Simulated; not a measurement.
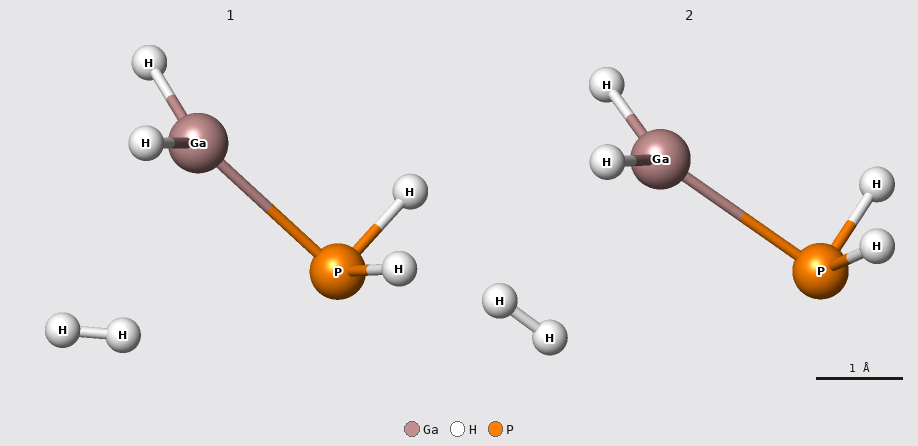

Two geometries of GaPH₆, drawn at one scale. One is the start of a relaxation, the other its converged end. Style: ball-and-stick. Shown face on.

Level of theory: RKS B3LYP-D4/def2-SVP. Settings: no spin polarisation; force threshold 0.03 eV/Å; at most 50 steps.

**Which geometry has the lower energy?**

Structure 2 is the relaxed one. The run was meant to prepare an end point of a later path (reaction) calculation, from a guessed geometry; whether the relaxed structure still is that end point isn't judged here. The atom that moves furthest after the best rigid fit is an H atom (0.43 Å). Largest moves by element: H 0.43 Å, P 0.29 Å, Ga 0.19 Å. Some distances before and after: H–H 0.720 → 0.763 Å, Ga–P 2.302 → 2.342 Å. Among the angles between lasting bonds that change: Ga–P–H 97.3° → 94.6°. The energy falls by 13.0 kJ/mol in 7 accepted moves (8 points after the start). The largest force component goes from 1.8 to 0.023 eV/Å. The line search rejected the trial step at point 3 of the run, counted from 0.

Limits of the set-up: the start holds two separate molecules, 2.5 Å apart at their closest, whose relative position is a soft coordinate.

The B3LYP-D4/def2-SVP relaxation behind this (8 atoms in its input) needed 26 s (wall time) on one thread of Arm Neoverse V1, with a peak memory of 0.16 GiB. Launch command: `dft run input.yaml --threads 1 --pin off --max-ram 2048MiB --backend cpu --events-out ev --progress --plain --runs-dir out`. The host was shared with other jobs. The program was a development build.
